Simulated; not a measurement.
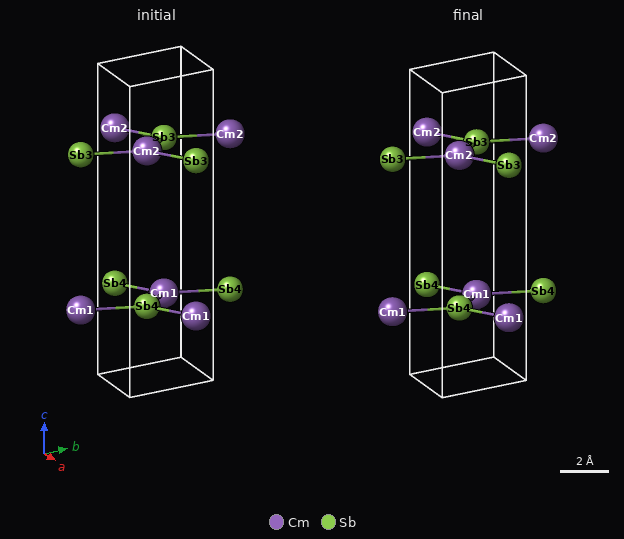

The structure of a crystal of CmSb (built on the hBN type) before (left) and after (right) a relaxation, at one scale.

A ball-and-stick model of the cell of the calculation, seen slightly off an axis.

Case: volume 74.998 Å^3/atom.

Theory: DFT PBEsol, scalar-relativistic, plane waves, PAW. Set-up: plane-wave cutoff 420 eV; k-point mesh 6 × 6 × 2; occupations gaussian; smearing width 0.05 eV; collinear spin; cell relaxed at fixed volume; force threshold 0.04 eV/Å; at most 40 steps.

Question: Summarise the run.

Answer: After 1 accepted move (2 points after the start) the energy has fallen by 5.5 meV per atom. All forces vanish by symmetry, so only the cell relaxes. Pressure: 0.48 GPa at the start and −0.09 GPa at the end. At 1 point the geometry stayed and the basis and grid were re-selected for the new cell (energy shift of less than 0.05 meV per atom at most each time). The atoms keep their places relative to the cell (all moves are under 0.005 Å). The drawn cell changes at constant volume: a = b 5.065 → 5.114 Å (+1.0 %), c 13.504 → 13.246 Å (−1.9 %). Among the contacts that change: Cm1–Sb4 2.924 → 2.952 Å. The space group stays P6_3/mmc (No. 194). The run may lie on a higher electronic state than the lowest, so the end point isn't shown to be the ground-state structure. The run took roughly 2.7 core-minutes on a shared host.
